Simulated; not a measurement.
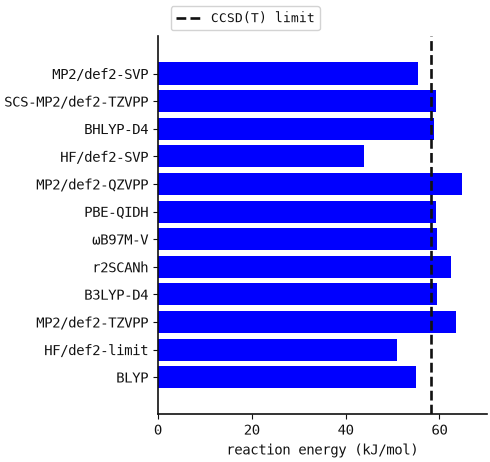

Electronic reaction energy of GeH₂ClF ([F][GeH2][Cl]) + H₂ ([H][H]) → GeH₃F ([F][GeH3]) + HCl (Cl) (SMILES in brackets) at several levels (functionals in def2-TZVPP unless a basis is named), isolated molecules at PBE0-D4 triple-zeta geometries, minima by their frequencies, no zero-point or thermal terms. The line is frozen-core CCSD(T) at the basis limit (MP2 extrapolated from triple and quadruple zeta, plus CCSD(T) less MP2 in a smaller set). PBE-QIDH holds a correlation term that converges slowly with the basis, so part of the distance to the limit is basis error. No dispersion term is added to PBE-QIDH, r2SCANh and BLYP. The distance of MP2/def2-SVP, SCS-MP2/def2-TZVPP, HF/def2-SVP, MP2/def2-QZVPP and MP2/def2-TZVPP to the limit includes basis error.

What range do the values span, the line included?

From 43.8 kJ/mol (HF/def2-SVP) to 64.9 kJ/mol (MP2/def2-QZVPP).

What do zero-point energy and temperature add?

Zero-point change 6.6 kJ/mol; at 298.15 K and 1 bar the CCSD(T) limit plus thermal terms gives an enthalpy of reaction of 62.6 and a free energy of 58.5 kJ/mol (harmonic PBE0-D4 modes, ideal gas).

Caveats: no scalar relativity up to krypton; outer-core shells are correlated without core-valence functions, which makes the correlated values less sure.
